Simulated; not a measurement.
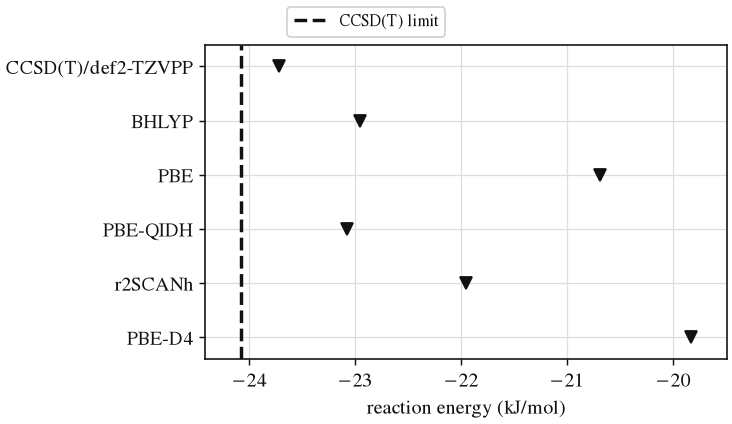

Electronic reaction energy of C₂H₈OSi (CCO[SiH3]) + CH₄ClO₂Sc (C[O][Sc]([OH])[Cl]) → CH₆ClO₂ScSi (C[O][Sc]([Cl])[O][SiH3]) + C₂H₆O (CCO) (SMILES in brackets) at several levels (functionals in def2-TZVPP unless a basis is named), isolated molecules at PBE0-D4 triple-zeta geometries, minima by their frequencies, no zero-point or thermal terms. The line is frozen-core CCSD(T) at the basis limit (MP2 extrapolated from triple and quadruple zeta, plus CCSD(T) less MP2 in a smaller set). PBE-QIDH holds a correlation term that converges slowly with the basis, so part of the distance to the limit is basis error. No dispersion term is added to BHLYP, PBE, PBE-QIDH and r2SCANh. The distance of CCSD(T)/def2-TZVPP to the limit includes basis error.

Q: Which level comes closest to the line (CCSD(T) limit), and which misses most?

A: Closest CCSD(T)/def2-TZVPP (−23.7 kJ/mol), against −24.1 kJ/mol; farthest PBE-D4 (−19.8 kJ/mol).

Q: Give the values.

A:
```
             level  kJ/mol  less CCSD(T) limit
CCSD(T)/def2-TZVPP   −23.7                 0.4
             BHLYP   −23.0                 1.1
               PBE   −20.7                 3.4
          PBE-QIDH   −23.1                 1.0
           r2SCANh   −22.0                 2.1
            PBE-D4   −19.8                 4.2
     CCSD(T) limit   −24.1                 0.0
```

Known limits of this run: no scalar relativity up to krypton; outer-core shells are correlated without core-valence functions, which makes the correlated values less sure; one conformer of each flexible molecule.
